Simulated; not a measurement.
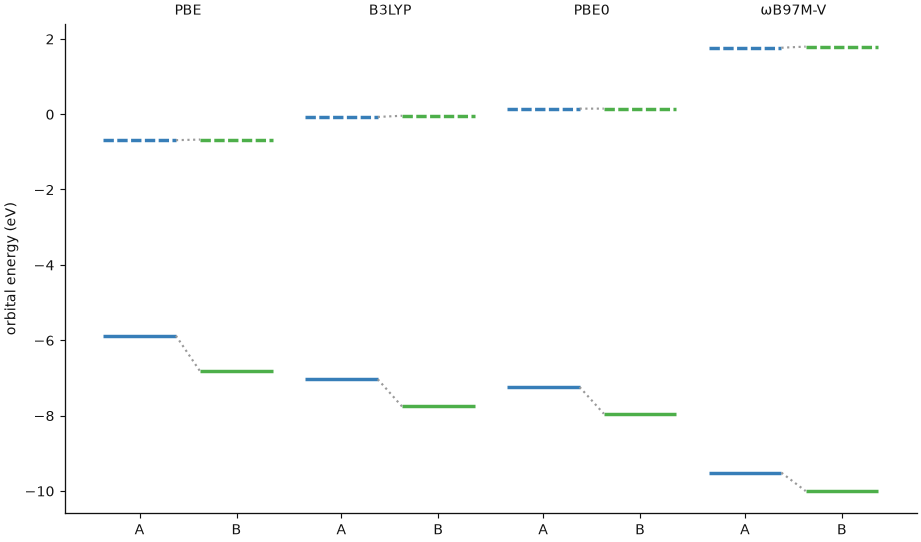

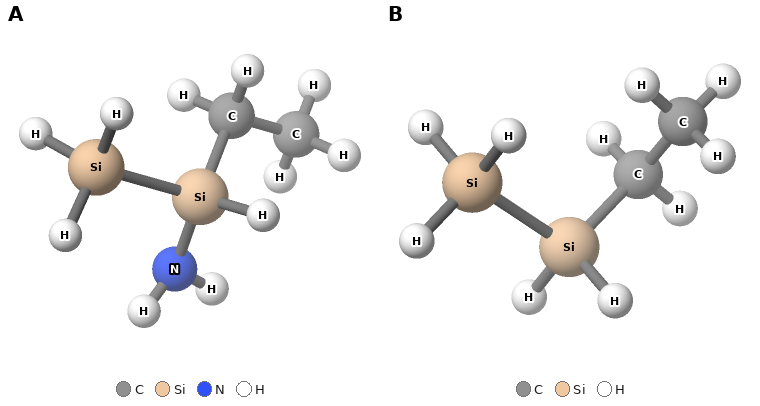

One change: A, C₂H₁₁NSi₂ (SMILES CC[Si@H](N)[SiH3]), becomes B, C₂H₁₀Si₂ (SMILES CC[SiH2][SiH3]). NH₂ on Si is replaced by H. HOMO (solid) and LUMO (dashed) computed in def2-TZVPP at PBE0-D4/def2-TZVP geometries, both minima by their frequencies, gas phase. Empty levels above zero depend strongly on the basis.

### What does the change do to HOMO and LUMO?

PBE: the HOMO falls by 0.95 eV, the LUMO rises by 0.02 eV, and the separation goes from 5.19 to 6.16 eV. B3LYP: the HOMO falls by 0.72 eV, the LUMO rises by 0.03 eV, and the separation goes from 6.96 to 7.72 eV. PBE0: the HOMO falls by 0.71 eV, the LUMO hardly moves, and the separation goes from 7.39 to 8.10 eV. ωB97M-V: the HOMO falls by 0.49 eV, the LUMO rises by 0.03 eV, and the separation goes from 11.28 to 11.80 eV.

### Do the functionals agree on the effect?

They agree on the direction for both levels; the HOMO shift lies between −0.95 and −0.49 eV and the LUMO shift between 0.00 and 0.03 eV, while the separations themselves differ by up to 6.1 eV between functionals.

Caveats: one conformer of each flexible molecule.
